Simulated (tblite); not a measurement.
## C$_{2}$H$_{10}$FNSi$_{2}$: geometry relaxation

C$_{2}$H$_{10}$FNSi$_{2}$, computed with GFN2-xTB geometry optimisation, gas phase (tblite 0.8.0).

It belongs to a series of runs on one base structure; here: H on Si replaced by CH2F.

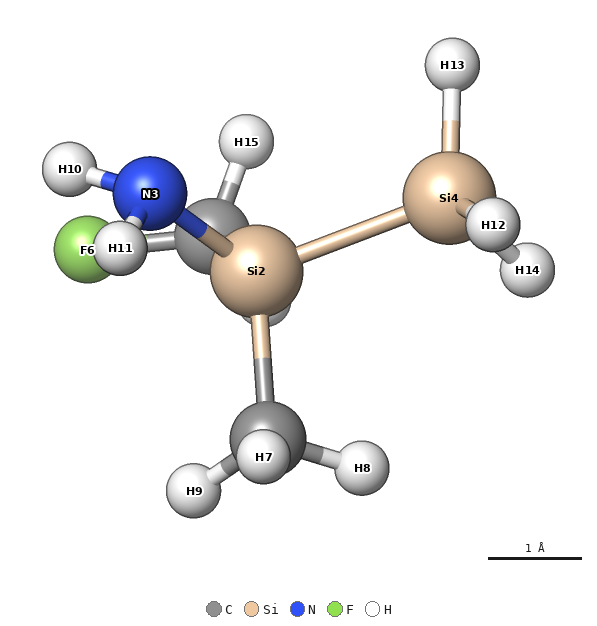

**Figure 1.** The starting structure (ball-and-stick view, seen at a tilt; atoms are numbered from 1 in the order of the input). Bond lengths as drawn: C–F 1.37 Å, C–H 1.10 to 1.12 Å, C–Si 1.86 to 1.87 Å, H–N 1.06 Å, H–Si 1.46 to 1.48 Å, N–Si 1.77 Å and Si–Si 2.25 Å.

The input:
```
{"job": {"kind": "relax", "xc": "GFN2-xTB", "basis": "xTB"}, "charge": 0, "multiplicity": 1}
C     -0.118000    -0.039700    -1.828800
Si    -0.235500    -0.082700     0.025200
N     -1.629000    -1.008100     0.618200
Si     1.712400    -0.959900     0.724300
C     -0.321500     1.612400     0.802400
F     -1.590500     2.135700     0.723400
H     -0.401000    -1.015000    -2.257900
H      0.961800     0.126500    -2.062600
H     -0.768400     0.744200    -2.246200
H     -2.366800    -0.351400     1.008000
H     -2.101400    -1.575100    -0.142300
H      1.880800    -2.286900     0.127700
H      1.759200    -0.970600     2.200300
H      2.774200    -0.099200     0.166700
H      0.041100     1.506800     1.848600
H      0.395200     2.272200     0.281700
```

The first line tells a small driver script what to run in tblite; the rest is the geometry in Å.

Hardware: 1 CPU thread, shared host.

Launch command:
```bash
OMP_NUM_THREADS=1 python <driver script> task.json out
```

Log:
```
step      E/eV     max force
  0    -556.71936    2.065
  1    -556.91957    1.003
  2    -556.99057    0.559
  3    -557.02315    0.551
  4    -557.08531    0.502
  5    -557.10442    0.416
  6    -557.13640    0.403
  7    -557.15877    0.429
  8    -557.17656    0.322
  9    -557.18612    0.206
 10    -557.19209    0.176
 11    -557.19677    0.242
 12    -557.20086    0.207
 13    -557.20354    0.112
 14    -557.20550    0.090
 15    -557.20754    0.123
 16    -557.21009    0.160
 17    -557.21290    0.141
 18    -557.21550    0.119
 19    -557.21788    0.155
 20    -557.22062    0.202
 21    -557.22416    0.217
 22    -557.22819    0.175
 23    -557.23171    0.130
 24    -557.23452    0.156
 25    -557.23755    0.207
 26    -557.24142    0.229
 27    -557.24549    0.194
 28    -557.24856    0.144
 29    -557.25025    0.101
 30    -557.25126    0.102
 31    -557.25231    0.096
 32    -557.25354    0.098
 33    -557.25482    0.120
 34    -557.25619    0.132
 35    -557.25778    0.120
 36    -557.25978    0.118
 37    -557.26188    0.117
 38    -557.26379    0.145
 39    -557.26520    0.132
 40    -557.26657    0.089
 41    -557.26777    0.085
 42    -557.26963    0.130
 43    -557.27189    0.189
 44    -557.27425    0.181
 45    -557.27583    0.126
 46    -557.27670    0.065
 47    -557.27721    0.111
 48    -557.27784    0.077
 49    -557.27874    0.060
 50    -557.27924    0.055
 51    -557.27981    0.050
 52    -557.28049    0.052
 53    -557.28117    0.050
 54    -557.28156    0.041
 55    -557.28178    0.035
 56    -557.28198    0.038
 57    -557.28219    0.040
 58    -557.28247    0.044
 59    -557.28276    0.038
 60    -557.28293    0.028
 61    -557.28301    0.026
 62    -557.28311    0.024
 63    -557.28325    0.032
 64    -557.28342    0.034
 65    -557.28356    0.031
 66    -557.28368    0.033
 67    -557.28383    0.031
 68    -557.28409    0.046
 69    -557.28441    0.055
 70    -557.28469    0.040
 71    -557.28484    0.027
 72    -557.28493    0.029
 73    -557.28502    0.026
 74    -557.28514    0.020
 75    -557.28520    0.019
 76    -557.28523    0.012
 77    -557.28524    0.014
 78    -557.28527    0.020
 79    -557.28531    0.028
 80    -557.28537    0.034
 81    -557.28544    0.032
 82    -557.28552    0.024
 83    -557.28561    0.021
 84    -557.28570    0.022
 85    -557.28579    0.033
 86    -557.28589    0.037
 87    -557.28603    0.036
 88    -557.28623    0.043
 89    -557.28642    0.036
 90    -557.28653    0.027
 91    -557.28660    0.026
 92    -557.28664    0.019
 93    -557.28666    0.010
```

Trajectory as extended XYZ (Å, eV, eV/Å), 7 of the 94 frames kept, from step=0 to step=93:
```
16
Properties=species:S:1:pos:R:3:forces:R:3 step=0 energy=-556.71936
C    -0.1180   -0.0397   -1.8288    0.3250   0.0720  -0.9980
Si   -0.2355   -0.0827    0.0252   -1.1400  -1.6190   0.5860
N    -1.6290   -1.0081    0.6182   -1.3590   0.8830  -1.0060
Si    1.7124   -0.9599    0.7243    0.5330  -0.2990   0.3710
C    -0.3215    1.6124    0.8024    0.7910   0.4140   0.2460
F    -1.5905    2.1357    0.7234    0.2030   0.2980   0.3490
H    -0.4010   -1.0150   -2.2579    0.1190   0.5610   0.0870
H     0.9618    0.1265   -2.0626   -1.0400   0.0850  -0.2810
H    -0.7684    0.7442   -2.2462    0.5220  -0.3690  -0.2020
H    -2.3668   -0.3514    1.0080    0.9980  -1.2060  -0.5410
H    -2.1014   -1.5751   -0.1423    0.6780   0.8150   1.3400
H     1.8808   -2.2869    0.1277    0.1860  -0.0150   0.1900
H     1.7592   -0.9706    2.2003    0.2830  -0.1270  -0.2660
H     2.7742   -0.0992    0.1667    0.1120  -0.1750   0.2250
H     0.0411    1.5068    1.8486   -0.7040   0.5150  -0.3610
H     0.3952    2.2722    0.2817   -0.5070   0.1680   0.2620
16
Properties=species:S:1:pos:R:3:forces:R:3 step=16 energy=-557.21009
C    -0.1391   -0.0124   -1.8956   -0.0130   0.0020   0.0310
Si   -0.2479   -0.1170    0.0135   -0.0830  -0.1120  -0.0790
N    -1.7061   -0.8970    0.5189    0.0610   0.0240   0.0030
Si    1.7491   -1.0271    0.7583    0.0540  -0.0280   0.0390
C    -0.3323    1.6400    0.8008   -0.0040   0.0260  -0.0060
F    -1.5961    2.1921    0.7464   -0.0870  -0.0160  -0.0450
H    -0.4165   -0.9682   -2.3353   -0.0060   0.0440   0.0110
H     0.8840    0.1920   -2.2027   -0.0540   0.0520  -0.0420
H    -0.7830    0.7484   -2.3304    0.0170  -0.0170   0.0280
H    -2.4082   -0.3939    1.0392    0.0470  -0.0190  -0.0650
H    -2.1202   -1.6377   -0.0248    0.0490   0.0630   0.0790
H     2.0297   -2.3702    0.2547   -0.0340  -0.0890  -0.0350
H     1.9378   -1.0963    2.2068   -0.0450  -0.0130   0.0860
H     2.8680   -0.2048    0.2830    0.0580   0.0330  -0.0230
H    -0.0592    1.6178    1.8568    0.0000  -0.0170   0.0680
H     0.3321    2.3432    0.2992    0.0390   0.0650  -0.0500
16
Properties=species:S:1:pos:R:3:forces:R:3 step=31 energy=-557.25231
C    -0.1677    0.0499   -1.9166   -0.0210   0.0110  -0.0340
Si   -0.1530   -0.1169   -0.0130   -0.0030   0.0120   0.0950
N    -1.5807   -0.8833    0.5939   -0.0130   0.0230   0.0070
Si    1.7831   -1.0978    0.7956    0.0490  -0.0240   0.0190
C    -0.3481    1.6471    0.7530   -0.0150   0.0130  -0.0070
F    -1.6569    2.0760    0.6052    0.0160   0.0550   0.0010
H    -0.4355   -0.8979   -2.3741   -0.0100  -0.0400  -0.0180
H     0.7948    0.3387   -2.3271    0.0410   0.0350   0.0480
H    -0.8983    0.7848   -2.2411   -0.0410   0.0390  -0.0450
H    -2.3176   -0.2897    0.9461   -0.0010  -0.0560  -0.0300
H    -1.9786   -1.6821    0.1278    0.0380  -0.0280   0.0380
H     1.9837   -2.4632    0.2965   -0.0140   0.0270  -0.0050
H     1.8727   -1.1871    2.2584   -0.0220   0.0090  -0.0450
H     2.9668   -0.3328    0.3742   -0.0100  -0.0360   0.0140
H    -0.1493    1.6548    1.8276    0.0020  -0.0060  -0.0290
H     0.2769    2.4084    0.2821    0.0040  -0.0310  -0.0100
16
Properties=species:S:1:pos:R:3:forces:R:3 step=46 energy=-557.27670
C    -0.1913    0.1070   -1.9111    0.0060   0.0080  -0.0300
Si   -0.1497   -0.0965   -0.0072   -0.0270   0.0350  -0.0270
N    -1.5296   -0.9039    0.6535    0.0120   0.0630   0.0090
Si    1.7683   -1.1188    0.7852   -0.0260  -0.0260   0.0140
C    -0.3478    1.6842    0.7140    0.0100  -0.0370   0.0060
F    -1.6388    2.1435    0.5121    0.0520   0.0040   0.0090
H    -0.3885   -0.8431   -2.4006   -0.0100  -0.0080   0.0000
H     0.7513    0.4779   -2.3045    0.0210   0.0110   0.0220
H    -0.9669    0.8037   -2.2211   -0.0210  -0.0180   0.0010
H    -2.3669   -0.3710    0.8353    0.0070   0.0100  -0.0150
H    -1.7748   -1.8345    0.3601    0.0310  -0.0300  -0.0010
H     1.8942   -2.4848    0.2711   -0.0020  -0.0400  -0.0150
H     1.7719   -1.2259    2.2450    0.0390  -0.0130   0.0370
H     3.0235   -0.4522    0.4218   -0.0260   0.0410  -0.0130
H    -0.1780    1.7097    1.7928   -0.0300   0.0310  -0.0130
H     0.3155    2.4137    0.2422   -0.0360  -0.0310   0.0150
16
Properties=species:S:1:pos:R:3:forces:R:3 step=62 energy=-557.28311
C    -0.1938    0.1205   -1.9113    0.0050   0.0080   0.0070
Si   -0.1547   -0.0881   -0.0060   -0.0100   0.0050   0.0100
N    -1.5217   -0.8979    0.6742   -0.0060   0.0030  -0.0090
Si    1.7433   -1.1400    0.7920    0.0200   0.0000   0.0010
C    -0.3417    1.6943    0.7082   -0.0010   0.0030   0.0070
F    -1.6191    2.1748    0.4760    0.0060  -0.0020  -0.0020
H    -0.3550   -0.8335   -2.4076    0.0060   0.0130   0.0020
H     0.7405    0.5286   -2.2895   -0.0090  -0.0080   0.0010
H    -0.9913    0.7924   -2.2231    0.0000  -0.0230   0.0070
H    -2.3965   -0.4038    0.7650    0.0020   0.0120  -0.0120
H    -1.6935   -1.8661    0.4577   -0.0100   0.0030   0.0090
H     1.8628   -2.5025    0.2612    0.0040   0.0040  -0.0050
H     1.7923   -1.2677    2.2511    0.0010   0.0000  -0.0090
H     2.9754   -0.4429    0.4068    0.0070  -0.0060  -0.0040
H    -0.1949    1.7308    1.7896   -0.0170  -0.0030  -0.0040
H     0.3401    2.4101    0.2441    0.0020  -0.0070   0.0010
16
Properties=species:S:1:pos:R:3:forces:R:3 step=78 energy=-557.28527
C    -0.1894    0.1108   -1.8958    0.0010   0.0010   0.0000
Si   -0.1571   -0.0927    0.0094    0.0090   0.0000  -0.0030
N    -1.5445   -0.8794    0.6751   -0.0050   0.0000   0.0030
Si    1.7551   -1.1413    0.7811   -0.0110  -0.0010  -0.0020
C    -0.3441    1.6921    0.7170   -0.0010   0.0020  -0.0010
F    -1.6089    2.1843    0.4439    0.0020   0.0050  -0.0060
H    -0.3182   -0.8481   -2.3918    0.0030   0.0010   0.0020
H     0.7325    0.5470   -2.2717   -0.0030   0.0030   0.0010
H    -1.0075    0.7549   -2.2107   -0.0020  -0.0050  -0.0060
H    -2.4192   -0.3765    0.7078    0.0130  -0.0130   0.0080
H    -1.7136   -1.8555    0.4952   -0.0040   0.0080   0.0000
H     1.8754   -2.4978    0.2355   -0.0030  -0.0010  -0.0010
H     1.8269   -1.2799    2.2375   -0.0020  -0.0010   0.0020
H     2.9787   -0.4379    0.3808    0.0040   0.0030  -0.0020
H    -0.2328    1.7293    1.8023   -0.0050  -0.0040   0.0030
H     0.3591    2.3997    0.2730    0.0030   0.0010   0.0030
16
Properties=species:S:1:pos:R:3:forces:R:3 step=93 energy=-557.28666
C    -0.1899    0.1075   -1.8960   -0.0030  -0.0010   0.0030
Si   -0.1559   -0.0850    0.0100   -0.0070  -0.0020   0.0040
N    -1.5349   -0.8728    0.6931    0.0040   0.0030   0.0000
Si    1.7539   -1.1447    0.7691    0.0040   0.0010  -0.0010
C    -0.3484    1.6986    0.7185   -0.0010  -0.0010  -0.0030
F    -1.5823    2.2194    0.3680    0.0000   0.0040  -0.0010
H    -0.2570   -0.8602   -2.3870    0.0030   0.0000   0.0040
H     0.7078    0.5959   -2.2661   -0.0020   0.0020  -0.0050
H    -1.0418    0.6995   -2.2228   -0.0030   0.0050   0.0040
H    -2.4098   -0.3726    0.7412    0.0010   0.0020  -0.0010
H    -1.7061   -1.8487    0.5160   -0.0010  -0.0080  -0.0060
H     1.8583   -2.4975    0.2113    0.0030  -0.0030  -0.0010
H     1.8287   -1.2990    2.2237    0.0020   0.0020   0.0030
H     2.9826   -0.4490    0.3692   -0.0040  -0.0020   0.0040
H    -0.3096    1.7207    1.8094    0.0010   0.0030  -0.0030
H     0.3965    2.3966    0.3309    0.0030  -0.0060   0.0000
```

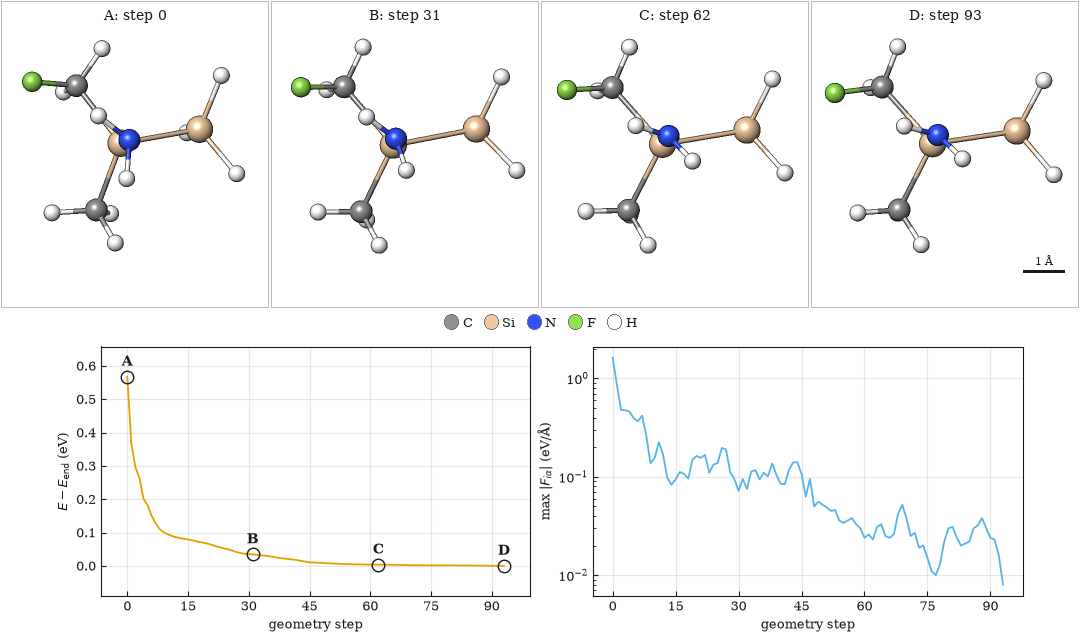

**Figure 2.** Frames of the relaxation (ball-and-stick view, seen at a tilt) above the curves, on which the letters mark them (steps are counted from 0).

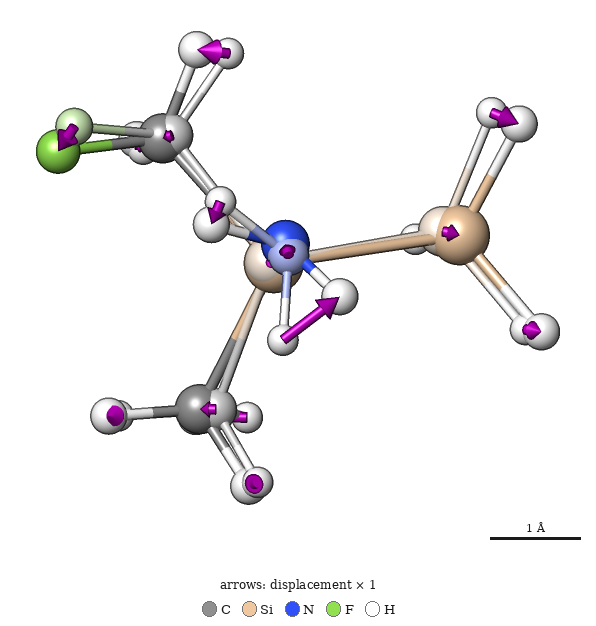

**Figure 3.** Start (faint) and end (solid) with the displacements as pink arrows, at true length (ball-and-stick view, seen at a tilt). The two geometries are laid on each other by the best rigid fit. The largest move after the best rigid fit is that of H11, 0.80 Å. Largest moves by element: H 0.80 Å, F 0.36 Å, Si 0.20 Å, C 0.18 Å, N 0.18 Å. Distances before and after: Si2–Si4 2.248 → 2.312 Å, Si2–C5 1.867 → 1.929 Å, C1–Si2 1.858 → 1.916 Å, N3–H10 1.062 → 1.009 Å. Among the angles that change: Si2–N3–H10 110.2° → 119.0°, C1–Si2–C5 113.4° → 105.7°, Si2–N3–H11 112.9° → 120.5°. The energy falls by 0.567 eV in 93 geometry steps. The largest force component goes from 1.6 to 0.008 eV/Å. (Atoms are counted from 1 in the order of the input.)

Summary:

```csv
quantity,value
outcome,converged
total energy,−557.2867 eV
wall time,0.97 s
peak memory,0.18 GiB
```

Hardware used: one thread of Arm Neoverse N1. The machine was shared with other jobs.
